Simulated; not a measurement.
# MoSTe/MoSTe (bilayer of trigonal-prismatic sheets): the gap up the ladder of methods, part 2 of 2

Aim: the gap of MoSTe/MoSTe (bilayer of trigonal-prismatic sheets) at several levels of theory on one structure, with the time that each takes.

Density functionals, hybrids and G0W0, plane waves, PAW. Known limits of the many-body steps: finite bands, screening cutoff and k mesh; no spin-orbit coupling in G0W0.

So far. Step 4 (HSE06 on the 6×6×1 mesh): Over mesh and listed points the gap is 0.977 eV, from k = Γ to k = (0.200, 0.200, 0.000). The least direct gap found is 1.969 eV, at k = (0.333, 0.333, 0.000). On the 6×6×1 mesh alone the same run gives 1.029 eV, so that mesh misses an edge of HSE06: 1.029 − 0.977 = +0.052 eV. HSE06 against PBE: 0.977 − 0.523 = +0.454 eV, with the same mesh, files and cutoff, and both edges at the same k points. The program's warnings for this run: metallic iterate.

In doubt: masses and optical values from hybrid runs of this build are listed as unsure (step 6), which bears on the screening that GW takes from such a start.

### 6. G0W0@HSE06, 6×6×1 mesh, 286 empty bands, screening to 45 eV, PAW set soft_1 files

This step: G0W0 on HSE06, plane waves, PAW; PAW set soft_1.

File input.yaml:

```yaml
crystal:
  lattice:
    - [3.3255730885, 0.0, 0.0]
    - [-1.6627865443, 2.8800307768, 0.0]
    - [0.0, 0.0, 43.7]
  atoms:
    - { symbol: Mo, position: [0.3333333333, 0.6666666667, 0.4264912392] }
    - { symbol: S, position: [0.6666666667, 0.3333333333, 0.460264441] }
    - { symbol: Te, position: [0.6666666667, 0.3333333333, 0.3827576964] }
    - { symbol: Mo, position: [0.3333333333, 0.6666666667, 0.5735087608] }
    - { symbol: S, position: [0.6666666667, 0.3333333333, 0.539735559] }
    - { symbol: Te, position: [0.6666666667, 0.3333333333, 0.6172423036] }
  periodic: [true, true, false]
kpoints:
  mp_grid: { grid: [6, 6, 1] }
hamiltonian:
  xc: hse06
  pseudopotentials: { kind: paw, paw: { folder: soft_1 } }
scf:
  occupations: { method: fixed }
gw:
  n_empty_bands: 286
  ecut_chi: 45
  qp_bands: [v2, c2]
  qp_kpoints: band_edges
  screening: { model: contour_deformation }
```

The run is started by

```sh
> dft run input.yaml --threads 8 --pin off --max-ram 17510MiB --backend cpu --events-out ev --progress --plain --runs-dir out
```

Numbers of over 12 decimals in the logs are rounded to 6 here.

The log of the run:

```text
[...]
Crystal: 6 atoms, lattice volume = 418.548 Å³
Basis set: ecut = 420 eV, 8295 PW (Γ)
Bands: 44, of which v1, the nominal top of the filled ones, is band 36 counted from 1 (35 counted from 0)
Symmetry: 12 space group operations
[...]
k-points: 7 of 36 (time reversal used)
[...]
1    37     -2.2937   -12.5774    -3.2722   -16.4347  0.7591    -1.6987    -1.7086  root
     1    38     -2.1916   -12.7743    -3.3096   -16.7071  0.7589    -1.5570    -1.5684  root
[...]
6    35     -5.0806   -18.2236     0.6871   -18.0263  0.7475    -4.5943    -4.5908  root
     6    36     -5.0684   -18.2411     0.6789   -18.0559  0.7477    -4.5782    -4.5747  root
     6    37     -3.0991   -15.4374    -3.3105   -19.5115  0.7411    -2.3217    -2.3355  root
     6    38     -3.0982   -15.4446    -3.3082   -19.5165  0.7411    -2.3206    -2.3344  root
[key lines of the parts left out:]
Free energy (F): -25693.122251 eV
Fermi energy:    -4.168613 eV
```

Wall time 5.9 min (8 threads of Arm Neoverse V1, shared host); peak memory 10 GiB.

Numbers from this step:

```yaml
bands_summed: 322
plane_waves_in_the_screening_matrix: 269
g0w0_gap_over_the_corrected_points: 1.146 eV
k_of_the_valence_top: 0, 0, 0
k_of_the_conduction_bottom: 0.1667, 0.1667, 0
starting_gap_on_the_mesh: 1.030 eV
z_at_the_valence_top: 0.7524
z_at_the_conduction_bottom: 0.7602
least_direct_g0w0_gap_over_the_corrected_points: 2.130 eV
```

Over 6 of 7 irreducible mesh points the G0W0 gap is 1.146 eV, from k = Γ to k = (0.167, 0.167, 0.000). The HSE06 gap of this run on the mesh is 1.030 eV. The two states that bound the G0W0 gap lie that far apart at the start, so the correction of the gap is 1.146 − 1.030 = +0.116 eV. G0W0@HSE06 against G0W0@PBE with 653 bands: 1.146 − 0.986 = +0.160 eV. The runs also differ in empty bands (617 and 286) and screening cutoff (eV) (75.0 and 45), so how much of this comes from the start alone is not known. The program's warnings for this run: metallic iterate.

### 7. The ladder

Each gap is the least one over the points named; times are wall times on shared hosts, not benchmarks. A G0W0 time includes the run's own self-consistent start. Runs with listed points see these and the mesh alone, so an edge that moves elsewhere is missed. Rows marked * are further runs, not shown as steps, whose inputs differ from the G0W0 step on the same start in the columns given; solver thresholds can differ too.

```
     level   mesh       files, cutoff  bands summed, screening                          points  gap (eV)  valence top      conduction bottom  least direct gap (eV)     time
       PBE  6×6×1  soft_1 PAW, 420 eV                        -                   mesh and path     0.523            Γ  (0.200, 0.200, 0.000)                  1.450    6.7 s
   PBE+SOC  6×6×1  soft_1 PAW, 420 eV                        -          mesh and listed points     0.523            Γ  (0.200, 0.200, 0.000)                  1.388     25 s
     HSE06  6×6×1  soft_1 PAW, 420 eV                        -          mesh and listed points     0.977            Γ  (0.200, 0.200, 0.000)                  1.969     88 s
 G0W0@PBE*  6×6×1  soft_1 PAW, 420 eV               285, 41 eV  6 of 7 irreducible mesh points     0.941            Γ  (0.167, 0.167, 0.000)                  1.893     92 s
  G0W0@PBE  6×6×1  soft_1 PAW, 420 eV               653, 75 eV  6 of 7 irreducible mesh points     0.986            Γ  (0.167, 0.167, 0.000)                  1.924  8.5 min
G0W0@HSE06  6×6×1  soft_1 PAW, 420 eV               322, 45 eV  6 of 7 irreducible mesh points     1.146            Γ  (0.167, 0.167, 0.000)                  2.130  5.9 min
```

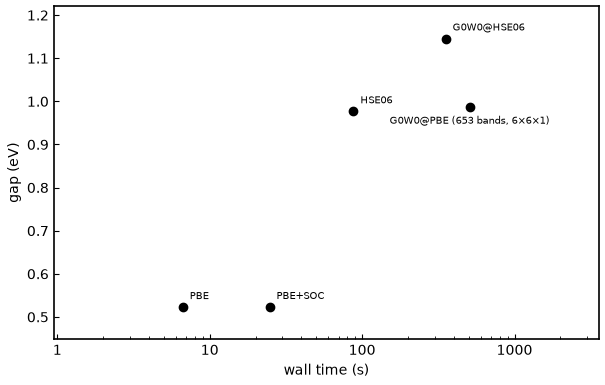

Gap against wall time for the runs shown as steps.

### 8. Results

* PBE, over mesh and path: 0.523 eV
* PBE+SOC, over mesh and listed points: 0.523 eV
* HSE06, over mesh and listed points: 0.977 eV
* G0W0@PBE (653 bands, 6×6×1), over 6 of 7 irreducible mesh points: 0.986 eV
* G0W0@HSE06, over 6 of 7 irreducible mesh points: 1.146 eV
* known limits: finite bands, screening cutoff and k mesh; no spin-orbit coupling in G0W0

The rows run from 0.523 eV (PBE) to 1.146 eV (G0W0@HSE06). They differ in bands and screening cutoff of G0W0 and the points over which the gap was sought as well as in level, so only pairs that share these are like for like. PBE+SOC against PBE: 0.523 − 0.523 = +0.000 eV, with the same mesh, set of files (read in its fully relativistic form for the spin-orbit run) and cutoff, and both edges at the same k points. The spin-orbit run sees mesh and listed points alone, so its gap is an upper bound: the coupling can move an edge off these points, the more so as this crystal has no centre of inversion, and the change over the zone, its sign included where it is small, is not known. HSE06 against PBE: 0.977 − 0.523 = +0.454 eV, with the same mesh, files and cutoff, and both edges at the same k points. G0W0@PBE (653 bands, 6×6×1) moves the gap of its own start on the mesh by 0.986 − 0.563 = +0.423 eV, between the same two levels. Over mesh and path, PBE puts the conduction bottom at k = (0.200, 0.200, 0.000), where no G0W0 correction was computed. The G0W0 gap over the whole zone is therefore not known from this run; at its settings it can only be equal to or under the 0.986 eV found, and no correction is carried over from another point. For the start itself the gap is 0.523 eV over mesh and path and 0.563 eV on the mesh of the G0W0 run. G0W0@HSE06 moves the gap of its own start on the mesh by 1.146 − 1.030 = +0.116 eV, between the same two levels. Over mesh and listed points, HSE06 puts the conduction bottom at k = (0.200, 0.200, 0.000), where no G0W0 correction was computed. The G0W0 gap over the whole zone is therefore not known from this run; at its settings it can only be equal to or under the 1.146 eV found, and no correction is carried over from another point. For the start itself the gap is 0.977 eV over mesh and listed points and 1.030 eV on the mesh of the G0W0 run. What spin-orbit coupling does to the G0W0 levels was not computed, so no sum with the G0W0 gap is formed. For G0W0@PBE: from 285 bands and 41 eV to 653 bands and 75 eV the gap moves by 0.986 − 0.941 = +0.045 eV; bands and screening cutoff rise together, so their parts are not told apart. Two runs can't test a law of convergence, so the limit is not known. The other G0W0 rows are shown at one basis each (322 bands), so their distance from the limit is not known here. For G0W0@PBE (653 bands, 6×6×1): the program's warnings for this run: metallic iterate. For G0W0@HSE06: the program's warnings for this run: metallic iterate. For the further run with 285 bands on the 6×6×1 mesh, the program warns: metallic iterate. The G0W0 runs are scalar-relativistic. No pair of G0W0 runs that differ in the mesh alone is shown (6×6×1 is a supercell whose nearest images lie 20 Å apart), so the error from the mesh is not known here. G0W0 is shown with one set of atomic data (soft_1 PAW), so the error from the files is not known here.

[Paths, hosts, dates, memory and timing lines, banners, echoed tables and standing remarks are left out of the program output.]

[Logs are printed without paths, hosts, clocks, repeated set-up lines and the standing remarks that a program may print on its own settings, such as how far it seeks lower states.]

[Runs of the session that timed out or met a known fault of the program may be left out.]

[Cells called generated may have been cut or substituted from an entry of the Crystallography Open Database or the Materials Project.]

[Hosts, paths, dates, database ids (printed as entryN), source tags and the programs' standing remarks are cut or masked in the printed files.]
